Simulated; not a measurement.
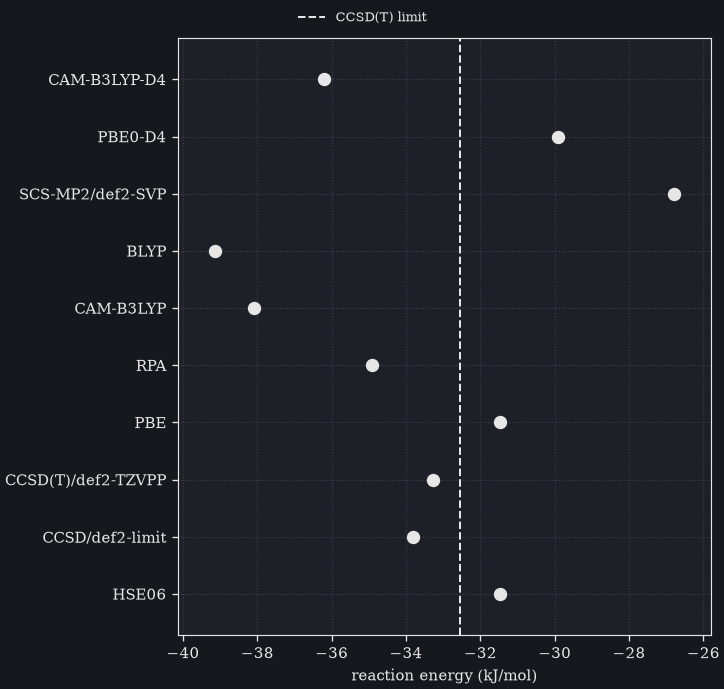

Electronic reaction energy of SiSbNH₆ ([SiH3][NH][SbH2]) + BNH₄O₂ (NB(O)O) → BSiNH₆O₂ (NB(O)O[SiH3]) + SbNH₄ ([NH2][SbH2]) (SMILES in brackets) at several levels (functionals in def2-TZVPP unless a basis is named), isolated molecules at PBE0-D4 triple-zeta geometries, minima by their frequencies, no zero-point or thermal terms. The line is frozen-core CCSD(T) at the basis limit (MP2 extrapolated from triple and quadruple zeta, plus CCSD(T) less MP2 in a smaller set). RPA holds a correlation term that converges slowly with the basis, so part of the distance to the limit is basis error. No dispersion term is added to BLYP, CAM-B3LYP, PBE and HSE06. The distance of SCS-MP2/def2-SVP and CCSD(T)/def2-TZVPP to the limit includes basis error. Core potentials past Kr.

Question: Which level comes closest to the line (CCSD(T) limit), and which misses most?

Answer: Closest CCSD(T)/def2-TZVPP (−33.3 kJ/mol), against −32.6 kJ/mol; farthest BLYP (−39.1 kJ/mol).

Question: Give the values.

Answer:
```tsv
level	kJ/mol	less CCSD(T) limit
CAM-B3LYP-D4	−36.2	−3.7
PBE0-D4	−29.9	2.6
SCS-MP2/def2-SVP	−26.8	5.8
BLYP	−39.1	−6.6
CAM-B3LYP	−38.1	−5.5
RPA	−34.9	−2.4
PBE	−31.5	1.1
CCSD(T)/def2-TZVPP	−33.3	−0.7
CCSD/def2-limit	−33.8	−1.3
HSE06	−31.5	1.1
CCSD(T) limit	−32.6	0.0
```

Known limits of this run: outer-core shells are correlated without core-valence functions, which makes the correlated values less sure; spin-orbit coupling is left out, and with Sb it can shift these values; one conformer of each flexible molecule.
